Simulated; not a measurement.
# Match the bands to the compounds

SbSBr and BiSBr in single layers of one structure, both computed with PBE. They differ in one element alone, Sb and Bi, which stand in one column of the periodic table. Each panel has its zero at its own valence-band top.

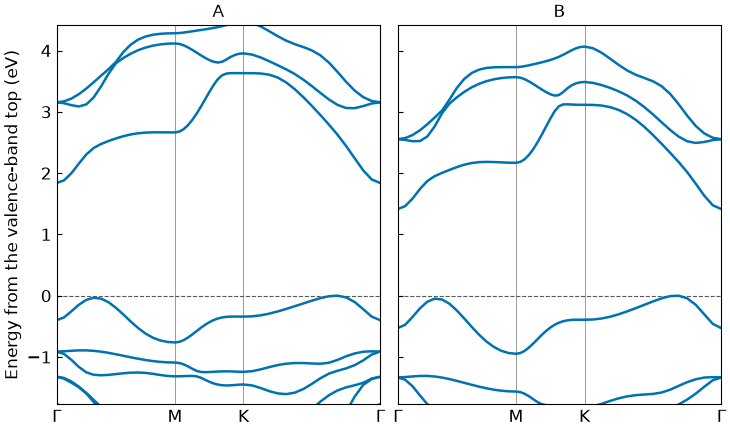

**Which panel shows which compound? The gap rises down the column in these runs.**

A is BiSBr and B is SbSBr.

```
compound  a (Å)  gap on the path (eV)      kind                                     valence top  conduction bottom
   SbSBr   3.93                  1.41  indirect  between Γ and K (about 31 % of the way from Γ)                  Γ
   BiSBr   4.05                  1.84  indirect  between Γ and K (about 31 % of the way from Γ)                  Γ
```

Both gaps are indirect on this path. Spin–orbit coupling is left out, which matters most for the heaviest of them.

Wall times of the underlying runs (SCF, bands and DOS, PBE-D3(BJ), 3 atoms, k-mesh 12×12×1, cutoff 420 eV), on shared hosts:

| formula | hardware | wall time |
| --- | --- | --- |
| SbSBr | 2 threads of Arm Neoverse V2 | 9.2 s |
| BiSBr | 2 threads of Intel Xeon Platinum 8259CL at 2.50GHz (Skylake/Cascade Lake) | 10 s |
